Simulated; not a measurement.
```csv
atom,x (Å),y (Å),z (Å)
C,0.0000,0.0000,-0.1760
C,0.0000,0.0000,-1.3971
Be,0.0000,0.0000,1.4528
F,0.0000,0.0000,-2.6631
H,0.0000,0.0000,2.7834
```

Geometry: PBE0-D3(BJ)/def2-SVP.

These are results of an electronic-structure code, isolated molecule in a Gaussian basis; Kohn-Sham density functional theory, functional PBE0, not measurements.

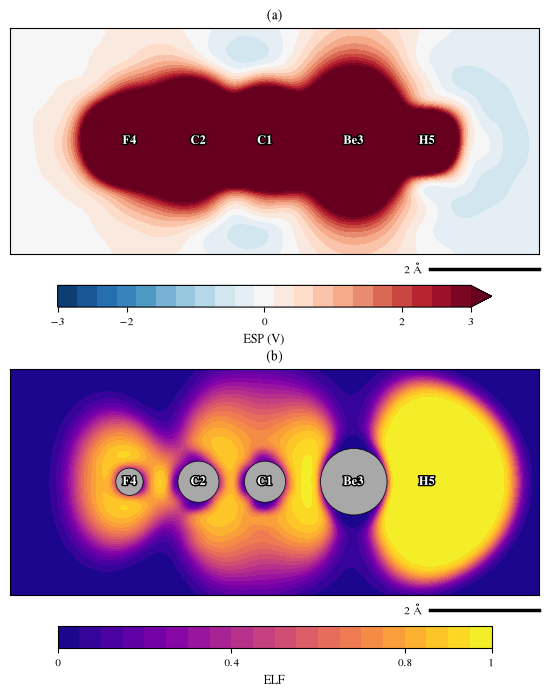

C2HBeF. (a) electrostatic potential; (b) electron localisation function on a plane that holds the molecular axis. Grey discs cover the atomic cores in the ELF map.

Q: What does the map show?

A:
- Atoms in the plane: C, Be, F and H.
- C–C (1.22 Å): the ELF peaks at about 0.85 between the atoms (a multiple bond).
- C–F (1.27 Å): the ELF peaks at about 0.90 between the atoms; a polar covalent bond.
- C–Be (1.63 Å): the ELF peaks at about 0.95 between the atoms, as expected for a shared but strongly polarised pair.
- Be–H (1.33 Å): the ELF climbs to about 1 towards the hydrogen.
- The ELF also peaks beside F4, away from the bonds: lone-pair regions.
- Outside the dense part of the molecule the potential is most negative (−0.6 V) near C1.

Run time: the run behind this (5 atoms in its input) took 3.9 s (wall time) on one thread of Arm Neoverse V1. The command was `dft run input.yaml --threads 1 --pin off --max-ram 2610MiB --events-out events.jsonl --progress --plain --runs-dir runs`. The host was shared, so the time is rough. The program was a development build.
